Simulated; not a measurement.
ClH5N2Si2

```
atom    x (Å)    y (Å)    z (Å)
   N  -0.5598  -1.1765  -1.6895
  Si   0.8818  -0.7131  -0.8360
  Cl   1.1889   1.3966  -1.2967
   N   0.0535  -0.2903   0.7588
  Si   0.1341   1.0299   1.7335
   H  -1.3118  -0.5186  -1.8466
   H  -0.4335  -1.7672  -2.4967
   H  -0.4957  -1.0722   1.1041
   H   1.0038   2.1755   1.4582
   H  -0.3783   0.8850   3.1137
```

Geometry: PBE0-D4/def2-TZVP.

Computed with an electronic-structure code, RKS PBE0-D4/def2-TZVPP.

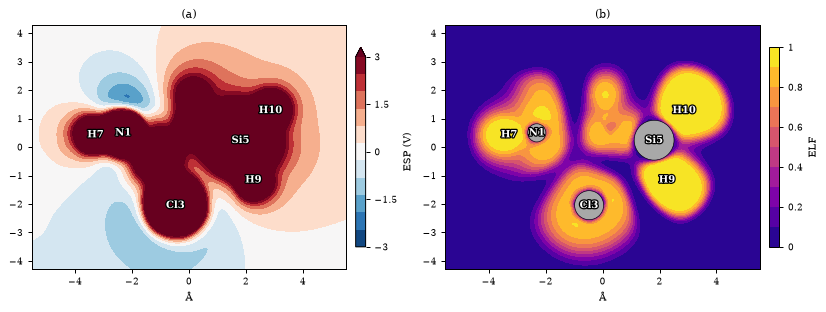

Figure 1. (a) molecular electrostatic potential; (b) ELF on the plane of atoms H9, Si5 and H10. Grey discs cover the atomic cores in the ELF map.

Describe what can be read from this map.

Answer. The plane passes through N, Cl, Si and H nuclei.
N–H (1.01 Å): the ELF climbs to about 1 towards the hydrogen, as it does in any bond to H (an ordinary covalent bond to hydrogen).
Si–H (1.46 Å): the ELF climbs to about 1 towards the hydrogen.
The ELF also peaks beside Cl3 and N1, away from the bonds: lone-pair regions.
In this plane, outside the dense part of the molecule, the potential is most negative (−1.9 V) near N1.

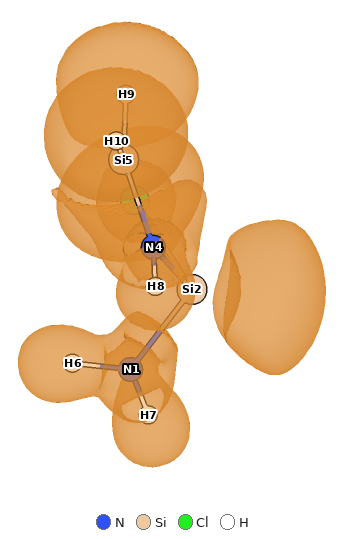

Figure 2. Isosurface of the ELF at 0.75 (orange), seen at an oblique angle. Only the valence region is drawn (cores and ρ < 0.01 e/Å³ removed).

Identify the bonds, lone pairs and shells in this picture.

Answer. The ELF exceeds this value in two regions around hydrogen nuclei, one region on Cl in which the atom's valence shell and bonds are merged, one lobe on Si, pointing away from the bonds (lone pairs), one joined region spread over several atoms (H, N), in which their bonds and any lone pairs are merged and one joined region spread over several atoms (H, N, Si), in which their bonds and any lone pairs are merged. Along the contacts the grid gives the following. Si–N (1.64 Å): the ELF peaks at about 0.90 between the atoms, as expected for a polar covalent bond. Si–Cl (2.18 Å): the ELF peaks at about 0.85 between the atoms; a polar covalent bond.

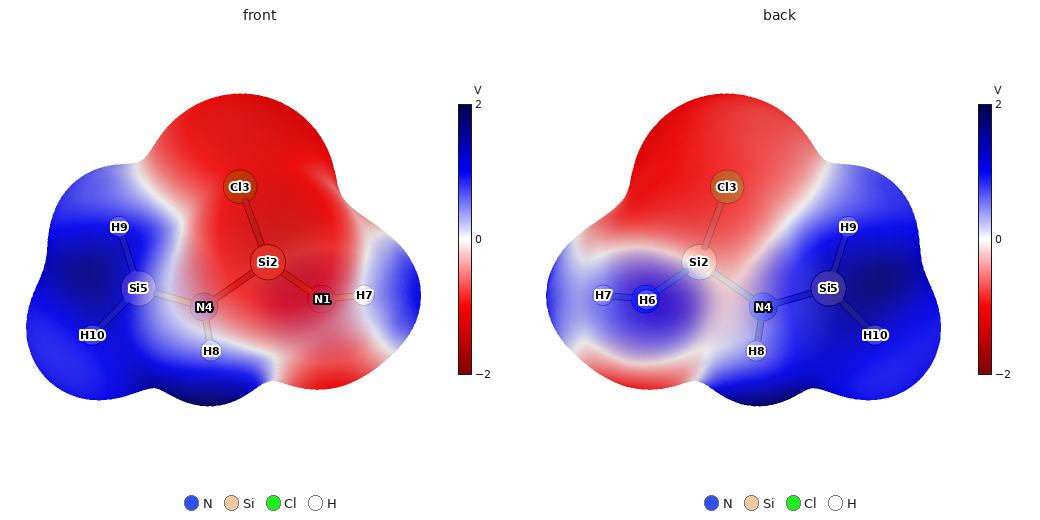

Figure 3. The molecular electrostatic potential painted on the density surface at 0.001 e/bohr³, seen from the front and from behind; red is negative and blue positive.

Where is the surface potential most negative and most positive?

Answer. The most negative region (about −1.3 V, or −30 kcal/mol for a unit charge) lies over N4, the most positive (about +1.8 V, or +42 kcal/mol for a unit charge) over H8. N4 is a likely acceptor of a hydrogen bond.

Run time: the PBE0-D4/def2-TZVPP single point behind this (10 atoms in its input) took 7 s (wall time) on 4 threads of Intel Xeon Platinum 8259CL. The command was `dft run in.yaml --threads 4 --pin off --events-out ev --progress --plain --max-ram 10444MiB`. The host was shared with other jobs. The program was a development build.
